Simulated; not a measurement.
# SnPbTeSe seen along its three axes

SnPbTeSe (space group P4/nmm, No. 129), with a = 4.384 Å and c = 12.378 Å. The picture shows the structure after relaxing cell and atoms with PBEsol.

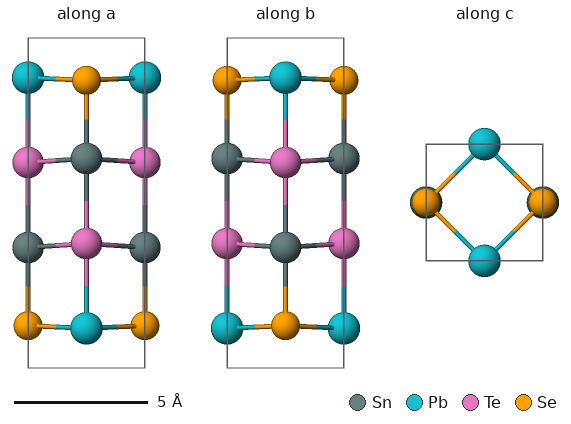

Down c the outline of the cell is a square, 4.38 Å on a side. The other two views show the cell's height c = 12.38 Å.

Atoms that lie behind one another merge in such a view: the 16 balls drawn show at 12 places down a, 12 places down b and 4 places down c.

This arrangement was built for the calculation; it isn't taken from a measured crystal.

Cost of the run (cell relaxation, PBEsol, SnTePbSe, 8 atoms, k-mesh 8×8×4, cutoff 420 eV): 15 s of wall time on 8 threads of Intel Xeon 6975P-C (Granite Rapids), shared host.
